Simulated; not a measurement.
Nudged elastic band of AlZnH$_{4}$ClO$_{2}$ (part 1 of 2)

System: AlZnH$_{4}$ClO$_{2}$.
Method: RKS PBE-D4/def2-SVP.

The run did not end well. It belongs to a series of runs on one base structure; here: band between the two ends.

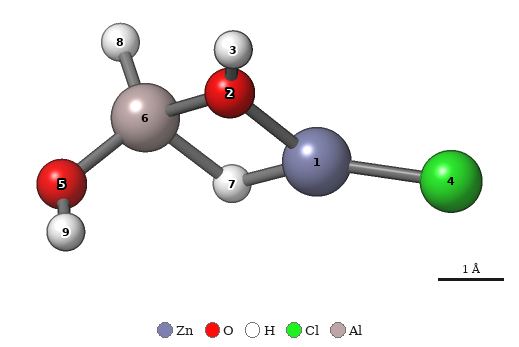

The starting structure (ball-and-stick view, seen on its broad side; atoms are numbered from 1 in the order of the input). Sticks mark near contacts. Bond lengths as drawn: Al–H 1.59 to 1.85 Å, Al–O 1.72 to 1.83 Å, Cl–Zn 2.12 Å, H–O 0.97 Å, H–Zn 1.67 Å and O–Zn 2.00 Å.

### The input
```yaml
crystal:
  periodic: [false, false, false]
  atoms:
    - { symbol: Zn, position_ang: [0.490283, -1.015916, -0.193742] }
    - { symbol: O, position_ang: [0.377148, -0.23369, 1.640278] }
    - { symbol: H, position_ang: [-0.329678, -0.139559, 2.299475] }
    - { symbol: Cl, position_ang: [-1.075171, -1.58444, -1.512012] }
    - { symbol: O, position_ang: [2.995551, 1.279662, 1.823005] }
    - { symbol: Al, position_ang: [2.201306, -0.244822, 1.790905] }
    - { symbol: H, position_ang: [2.134743, -0.877225, 0.050418] }
    - { symbol: H, position_ang: [2.836519, -1.384134, 2.69299] }
    - { symbol: H, position_ang: [2.722801, 2.079825, 1.351083] }
basis:
  gaussian: { orbitals: def2-SVP }
hamiltonian:
  xc: pbe
  dispersion: d4
neb:
  order_check: false
  images: 7
  f_tol: 0.03
  max_iterations: 60
  final_atoms:
    - { symbol: Zn, position_ang: [0.54071456, -0.49352447, -1.14182543] }
    - { symbol: O, position_ang: [1.07241228, 0.53829653, 2.82121057] }
    - { symbol: H, position_ang: [1.61019108, 1.28024274, 3.16279073] }
    - { symbol: Cl, position_ang: [-0.34134235, -0.97462442, -2.99074467] }
    - { symbol: O, position_ang: [1.24939264, 0.00786473, 0.39684359] }
    - { symbol: Al, position_ang: [2.14813987, -0.7821065, 1.71619152] }
    - { symbol: H, position_ang: [1.69137886, -2.26857809, 2.10731009] }
    - { symbol: H, position_ang: [3.65072115, -0.25730988, 1.95272936] }
    - { symbol: H, position_ang: [0.73189392, 0.82944036, 1.91789425] }
  initial_path:
    images:
      - { positions_ang: [[0.490283, -1.015916, -0.193742], [0.377148, -0.23369, 1.640278], [-0.329678, -0.139559, 2.299475], [-1.075171, -1.58444, -1.512012], [2.995551, 1.279662, 1.823005], [2.201306, -0.244822, 1.790905], [2.134743, -0.877225, 0.050418], [2.836519, -1.384134, 2.69299], [2.722801, 2.079825, 1.351083]] }
      - { positions_ang: [[0.35312646, -0.78224529, -0.12995596], [0.31074109, -0.0931854, 1.76894977], [-0.4445015, -0.05267407, 2.3736433], [-0.86541431, -1.31581328, -1.6665067], [2.7312521, 1.0516826, 1.48854925], [2.4104858, -0.34946818, 1.70109863], [2.31785851, -1.21136958, 0.38977404], [3.17056941, -1.04227892, 2.59095738], [2.36938446, 1.67505312, 1.42589029]] }
      - { positions_ang: [[0.21596991, -0.54857458, -0.06616992], [0.24433418, 0.04731921, 1.89762154], [-0.55932501, 0.03421085, 2.4478116], [-0.65565762, -1.04718655, -1.8210014], [2.46695319, 0.8237032, 1.15409351], [2.6196656, -0.45411436, 1.61129226], [2.50097402, -1.54551417, 0.72913008], [3.50461982, -0.70042385, 2.48892476], [2.01596791, 1.27028124, 1.50069757]] }
      - { positions_ang: [[0.07881337, -0.31490386, -0.00238388], [0.17792726, 0.18782381, 2.02629331], [-0.67414851, 0.12109578, 2.5219799], [-0.44590094, -0.77855983, -1.9754961], [2.20265429, 0.5957238, 0.81963776], [2.82884541, -0.55876054, 1.52148589], [2.68408953, -1.87965875, 1.06848612], [3.83867023, -0.35856877, 2.38689214], [1.66255137, 0.86550937, 1.57550486]] }
      - { positions_ang: [[-0.05834317, -0.08123315, 0.06140216], [0.11152035, 0.32832842, 2.15496508], [-0.78897202, 0.2079807, 2.5961482], [-0.23614425, -0.50993311, -2.1299908], [1.93835538, 0.3677444, 0.48518202], [3.03802521, -0.66340672, 1.43167952], [2.86720504, -2.21380333, 1.40784216], [4.17272063, -0.0167137, 2.28485953], [1.30913483, 0.46073749, 1.65031214]] }
      - { positions_ang: [[0.09142126, -0.18430598, -0.23940474], [0.35174334, 0.38082045, 2.32152645], [-0.18918124, 0.47604621, 2.73780883], [-0.26244377, -0.62610594, -2.34517927], [1.7661147, 0.27777449, 0.46309741], [2.81555387, -0.69308167, 1.50280752], [2.57324849, -2.22749702, 1.58270914], [4.04222076, -0.07686274, 2.20182698], [1.1648246, 0.55291321, 1.71720767]] }
      - { positions_ang: [[0.2411857, -0.28737881, -0.54021164], [0.59196632, 0.43331247, 2.48808783], [0.41060953, 0.74411172, 2.87946947], [-0.2887433, -0.74227876, -2.56036774], [1.59387401, 0.18780457, 0.4410128], [2.59308254, -0.72275661, 1.57393552], [2.27929195, -2.24119071, 1.75757612], [3.91172089, -0.13701179, 2.11879444], [1.02051437, 0.64508892, 1.7841032]] }
      - { positions_ang: [[0.39095013, -0.39045164, -0.84101853], [0.8321893, 0.4858045, 2.6546492], [1.0104003, 1.01217723, 3.0211301], [-0.31504283, -0.85845159, -2.7755562], [1.42163332, 0.09783465, 0.41892819], [2.3706112, -0.75243156, 1.64506352], [1.9853354, -2.2548844, 1.9324431], [3.78122102, -0.19716084, 2.0357619], [0.87620414, 0.73726464, 1.85099872]] }
      - { positions_ang: [[0.54071456, -0.49352447, -1.14182543], [1.07241228, 0.53829653, 2.82121057], [1.61019108, 1.28024274, 3.16279073], [-0.34134235, -0.97462442, -2.99074467], [1.24939264, 0.00786473, 0.39684359], [2.14813987, -0.7821065, 1.71619152], [1.69137886, -2.26857809, 2.10731009], [3.65072115, -0.25730988, 1.95272936], [0.73189392, 0.82944036, 1.91789425]] }
```

Run on 4 threads of Arm Neoverse V1, 24 GiB of memory available, shared host.

Command:
```bash
dft run input.yaml --threads 4 --pin off --max-ram 5120MiB --backend cpu --events-out ev --progress --plain --runs-dir out
```

### The program's output
```
Engine: dft, aarch64-unknown-linux-gnu
Functional definition: PBE
  parameter kappa = 0.804
  parameter beta = 0.06672455060314922
  exchange = pbe_x(kappa = kappa, mu = beta*pi^2/3)
  correlation = pbe_c(beta = beta)
1264 factors; their error is unknown
mean field evaluation 1: about -71652.0179 eV, gradient 9.2e1 eV
mean field evaluation 2: about -71514.4731 eV, gradient 2.4e2 eV
mean field evaluation 4: about -71664.9887 eV, gradient 2.8e1 eV
mean field evaluation 8: about -71666.2169 eV, gradient 2.7e-1 eV
mean field evaluation 16: about -71666.1544 eV, gradient 1.2e-4 eV
mean field -71666.15437042 eV, -2633.6825960488 hartree, gradient 3.4e-5 eV, S^2 0.000000; 0 other end points of the search recorded, 0 dependent functions left out
the calculation of the forces begins
reference -71666.15442162 eV, -2633.6825979303 hartree; 40, 40 occupied and 75, 75 virtual orbitals, 1264 factors
1264 factors; their error is unknown
mean field evaluation 32: about -71665.2853 eV, gradient 5.5e-3 eV
mean field -71665.28526260 eV, -2633.6506569254 hartree, gradient 2.6e-5 eV, S^2 0.000000; 0 other end points of the search recorded, 0 dependent functions left out
[... from here on the field's lines of each further geometry are left out, up to the last ...]
NEB iter   1: max|band force component| = 1.013e2 eV/Å  barrier→ = 19.7467 eV  barrier← = 18.8614 eV  Δτ_max = 0.1987 Å  (248 SCF iters)
NEB iter   2: max|band force component| = 1.568e1 eV/Å  barrier→ = 3.9373 eV  barrier← = 3.0520 eV  Δτ_max = 0.2000 Å  (236 SCF iters)
NEB iter   3: max|band force component| = 8.283e0 eV/Å  barrier→ = 2.3669 eV  barrier← = 1.4816 eV  Δτ_max = 0.2000 Å  (226 SCF iters)
NEB iter   4: max|band force component| = 3.795e0 eV/Å  barrier→ = 1.8627 eV  barrier← = 0.9774 eV  Δτ_max = 0.2000 Å  (219 SCF iters)
NEB iter   5: max|band force component| = 1.476e0 eV/Å  barrier→ = 1.6587 eV  barrier← = 0.7735 eV  Δτ_max = 0.2000 Å  (205 SCF iters)
NEB iter   6: max|band force component| = 9.191e-1 eV/Å  barrier→ = 1.6075 eV  barrier← = 0.7223 eV  Δτ_max = 0.2000 Å  (207 SCF iters)
NEB iter   7: max|band force component| = 1.325e0 eV/Å  barrier→ = 1.6024 eV  barrier← = 0.7172 eV  Δτ_max = 0.0993 Å  (210 SCF iters)
NEB iter   8: max|band force component| = 6.940e-1 eV/Å  barrier→ = 1.5645 eV  barrier← = 0.6792 eV  Δτ_max = 0.0995 Å  (198 SCF iters)
NEB iter   9: max|band force component| = 3.089e-1 eV/Å  barrier→ = 1.5321 eV  barrier← = 0.6468 eV  CI = image 4  Δτ_max = 0.2000 Å  (199 SCF iters)
NEB iter  10: max|band force component| = 3.064e0 eV/Å  barrier→ = 1.6351 eV  barrier← = 0.7498 eV  CI = image 4  Δτ_max = 0.1000 Å  (213 SCF iters)
NEB iter  11: max|band force component| = 1.109e0 eV/Å  barrier→ = 1.5046 eV  barrier← = 0.6193 eV  CI = image 4  Δτ_max = 0.1992 Å  (201 SCF iters)
NEB iter  12: max|band force component| = 8.314e-1 eV/Å  barrier→ = 1.4913 eV  barrier← = 0.6061 eV  CI = image 4  Δτ_max = 0.2000 Å  (204 SCF iters)
NEB iter  13: max|band force component| = 1.974e0 eV/Å  barrier→ = 1.6812 eV  barrier← = 0.7959 eV  CI = image 6  Δτ_max = 0.1004 Å  (212 SCF iters)
NEB iter  14: max|band force component| = 1.552e0 eV/Å  barrier→ = 1.6225 eV  barrier← = 0.7372 eV  CI = image 6  Δτ_max = 0.2000 Å  (202 SCF iters)
NEB iter  15: max|band force component| = 1.010e0 eV/Å  barrier→ = 1.5820 eV  barrier← = 0.6967 eV  CI = image 6  Δτ_max = 0.2000 Å  (199 SCF iters)
NEB iter  16: max|band force component| = 7.493e-1 eV/Å  barrier→ = 1.5647 eV  barrier← = 0.6795 eV  CI = image 6  Δτ_max = 0.2000 Å  (206 SCF iters)
NEB iter  17: max|band force component| = 8.500e-1 eV/Å  barrier→ = 1.4850 eV  barrier← = 0.5997 eV  CI = image 6  Δτ_max = 0.1014 Å  (205 SCF iters)
NEB iter  18: max|band force component| = 3.663e-1 eV/Å  barrier→ = 1.4695 eV  barrier← = 0.5842 eV  CI = image 6  Δτ_max = 0.2000 Å  (199 SCF iters)
NEB iter  19: max|band force component| = 4.940e-1 eV/Å  barrier→ = 1.4889 eV  barrier← = 0.6036 eV  CI = image 4  Δτ_max = 0.1001 Å  (205 SCF iters)
NEB iter  20: max|band force component| = 5.724e-1 eV/Å  barrier→ = 1.4921 eV  barrier← = 0.6068 eV  CI = image 4  Δτ_max = 0.1008 Å  (199 SCF iters)
NEB iter  21: max|band force component| = 6.777e-1 eV/Å  barrier→ = 1.4878 eV  barrier← = 0.6025 eV  CI = image 4  Δτ_max = 0.2000 Å  (201 SCF iters)
NEB iter  22: max|band force component| = 4.766e-1 eV/Å  barrier→ = 1.4619 eV  barrier← = 0.5766 eV  CI = image 4  Δτ_max = 0.1990 Å  (216 SCF iters)
NEB iter  23: max|band force component| = 6.275e-1 eV/Å  barrier→ = 1.4794 eV  barrier← = 0.5941 eV  CI = image 4  Δτ_max = 0.1001 Å  (199 SCF iters)
NEB iter  24: max|band force component| = 4.705e-1 eV/Å  barrier→ = 1.4845 eV  barrier← = 0.5992 eV  CI = image 4  Δτ_max = 0.2000 Å  (198 SCF iters)
NEB iter  25: max|band force component| = 4.540e-1 eV/Å  barrier→ = 1.5200 eV  barrier← = 0.6347 eV  CI = image 4  Δτ_max = 0.2000 Å  (199 SCF iters)
NEB iter  26: max|band force component| = 8.024e-1 eV/Å  barrier→ = 1.5684 eV  barrier← = 0.6831 eV  CI = image 4  Δτ_max = 0.1011 Å  (204 SCF iters)
NEB iter  27: max|band force component| = 8.188e-1 eV/Å  barrier→ = 1.5766 eV  barrier← = 0.6913 eV  CI = image 4  Δτ_max = 0.2000 Å  (201 SCF iters)
NEB iter  28: max|band force component| = 9.021e-1 eV/Å  barrier→ = 1.5524 eV  barrier← = 0.6671 eV  CI = image 4  Δτ_max = 0.2000 Å  (210 SCF iters)
NEB iter  29: max|band force component| = 2.460e0 eV/Å  barrier→ = 1.6903 eV  barrier← = 0.8050 eV  CI = image 4  Δτ_max = 0.1005 Å  (212 SCF iters)
NEB iter  30: max|band force component| = 2.738e0 eV/Å  barrier→ = 1.7074 eV  barrier← = 0.8222 eV  CI = image 4  Δτ_max = 0.2000 Å  (199 SCF iters)
NEB iter  31: max|band force component| = 2.934e0 eV/Å  barrier→ = 1.6809 eV  barrier← = 0.7957 eV  CI = image 4  Δτ_max = 0.2000 Å  (212 SCF iters)
NEB iter  32: max|band force component| = 2.823e0 eV/Å  barrier→ = 1.5337 eV  barrier← = 0.6484 eV  CI = image 3  Δτ_max = 0.2000 Å  (203 SCF iters)
NEB iter  33: max|band force component| = 3.169e0 eV/Å  barrier→ = 1.5549 eV  barrier← = 0.6697 eV  CI = image 3  Δτ_max = 0.2000 Å  (207 SCF iters)
NEB iter  34: max|band force component| = 1.621e0 eV/Å  barrier→ = 1.6725 eV  barrier← = 0.7872 eV  CI = image 4  Δτ_max = 0.1999 Å  (206 SCF iters)
NEB iter  35: max|band force component| = 2.906e0 eV/Å  barrier→ = 1.5075 eV  barrier← = 0.6222 eV  CI = image 3  Δτ_max = 0.2000 Å  (211 SCF iters)
NEB iter  36: max|band force component| = 2.184e0 eV/Å  barrier→ = 1.4618 eV  barrier← = 0.5765 eV  CI = image 3  Δτ_max = 0.2000 Å  (219 SCF iters)
NEB iter  37: max|band force component| = 1.151e0 eV/Å  barrier→ = 1.5394 eV  barrier← = 0.6541 eV  CI = image 4  Δτ_max = 0.2000 Å  (220 SCF iters)
NEB iter  38: max|band force component| = 2.933e0 eV/Å  barrier→ = 1.5039 eV  barrier← = 0.6187 eV  CI = image 2  Δτ_max = 0.1988 Å  (211 SCF iters)
NEB iter  39: max|band force component| = 9.828e-1 eV/Å  barrier→ = 1.6443 eV  barrier← = 0.7591 eV  CI = image 4  Δτ_max = 0.1991 Å  (200 SCF iters)
NEB iter  40: max|band force component| = 1.412e0 eV/Å  barrier→ = 1.7895 eV  barrier← = 0.9042 eV  CI = image 4  Δτ_max = 0.1008 Å  (204 SCF iters)
NEB iter  41: max|band force component| = 1.278e0 eV/Å  barrier→ = 1.7916 eV  barrier← = 0.9063 eV  CI = image 4  Δτ_max = 0.2000 Å  (201 SCF iters)
NEB iter  42: max|band force component| = 1.146e0 eV/Å  barrier→ = 1.6993 eV  barrier← = 0.8140 eV  CI = image 4  Δτ_max = 0.2000 Å  (215 SCF iters)
NEB iter  43: max|band force component| = 8.668e-1 eV/Å  barrier→ = 1.6051 eV  barrier← = 0.7198 eV  CI = image 4  Δτ_max = 0.2000 Å  (206 SCF iters)
NEB iter  44: max|band force component| = 8.733e-1 eV/Å  barrier→ = 1.5670 eV  barrier← = 0.6818 eV  CI = image 4  Δτ_max = 0.1013 Å  (212 SCF iters)
NEB iter  45: max|band force component| = 6.972e-1 eV/Å  barrier→ = 1.5534 eV  barrier← = 0.6681 eV  CI = image 4  Δτ_max = 0.2000 Å  (197 SCF iters)
NEB iter  46: max|band force component| = 6.433e-1 eV/Å  barrier→ = 1.5070 eV  barrier← = 0.6217 eV  CI = image 4  Δτ_max = 0.1994 Å  (201 SCF iters)
NEB iter  47: max|band force component| = 2.599e-1 eV/Å  barrier→ = 1.4692 eV  barrier← = 0.5839 eV  CI = image 4  Δτ_max = 0.1316 Å  (204 SCF iters)
NEB iter  48: max|band force component| = 5.181e-1 eV/Å  barrier→ = 1.5034 eV  barrier← = 0.6181 eV  CI = image 4  Δτ_max = 0.0660 Å  (199 SCF iters)
NEB iter  49: max|band force component| = 4.407e-1 eV/Å  barrier→ = 1.5081 eV  barrier← = 0.6228 eV  CI = image 4  Δτ_max = 0.1326 Å  (198 SCF iters)
NEB iter  50: max|band force component| = 1.580e-1 eV/Å  barrier→ = 1.5359 eV  barrier← = 0.6506 eV  CI = image 4  Δτ_max = 0.1983 Å  (206 SCF iters)
NEB iter  51: max|band force component| = 2.929e-1 eV/Å  barrier→ = 1.5292 eV  barrier← = 0.6440 eV  CI = image 4  Δτ_max = 0.1017 Å  (196 SCF iters)
NEB iter  52: max|band force component| = 4.483e-1 eV/Å  barrier→ = 1.5251 eV  barrier← = 0.6399 eV  CI = image 4  Δτ_max = 0.0500 Å  (199 SCF iters)
NEB iter  53: max|band force component| = 1.779e-1 eV/Å  barrier→ = 1.5216 eV  barrier← = 0.6363 eV  CI = image 4  Δτ_max = 0.0999 Å  (193 SCF iters)
NEB iter  54: max|band force component| = 1.360e-1 eV/Å  barrier→ = 1.5167 eV  barrier← = 0.6314 eV  CI = image 4  Δτ_max = 0.1003 Å  (199 SCF iters)
NEB iter  55: max|band force component| = 1.217e-1 eV/Å  barrier→ = 1.5100 eV  barrier← = 0.6247 eV  CI = image 4  Δτ_max = 0.0503 Å  (199 SCF iters)
NEB iter  56: max|band force component| = 1.463e-1 eV/Å  barrier→ = 1.5065 eV  barrier← = 0.6213 eV  CI = image 4  Δτ_max = 0.0503 Å  (204 SCF iters)
NEB iter  57: max|band force component| = 1.582e-1 eV/Å  barrier→ = 1.5029 eV  barrier← = 0.6176 eV  CI = image 4  Δτ_max = 0.0503 Å  (196 SCF iters)
NEB iter  58: max|band force component| = 1.732e-1 eV/Å  barrier→ = 1.4993 eV  barrier← = 0.6141 eV  CI = image 4  Δτ_max = 0.0503 Å  (196 SCF iters)
NEB iter  59: max|band force component| = 1.517e-1 eV/Å  barrier→ = 1.4959 eV  barrier← = 0.6106 eV  CI = image 4  Δτ_max = 0.0501 Å  (202 SCF iters)
the calculation of the forces begins
reference -71664.82845736 eV, -2633.6338696426 hartree; 40, 40 occupied and 75, 75 virtual orbitals, 1264 factors
these checks for a lower state are left out or cut short: starts, cluster_reference, orbital_swaps, neighbouring_geometries, increment
1264 factors; their error is unknown
mean field evaluation 3104: about -71665.1201 eV, gradient 1.9e0 eV
mean field -71665.06889453 eV, -2633.6427055456 hartree, gradient 1.4e-5 eV, S^2 0.000000; 0 other end points of the search recorded, 0 dependent functions left out
the calculation of the forces begins
reference -71665.06894764 eV, -2633.6427074973 hartree; 40, 40 occupied and 75, 75 virtual orbitals, 1264 factors
NEB iter  60: max|band force component| = 1.803e-1 eV/Å  barrier→ = 1.4923 eV  barrier← = 0.6071 eV  CI = image 4  Δτ_max = 0.0504 Å  (202 SCF iters)
```

The PBE-D4/def2-SVP path search behind this (9 atoms in its input) lasted 11 min of wall time on 4 threads of Arm Neoverse V1. The machine was shared, so the time is rough. The program was a development build.
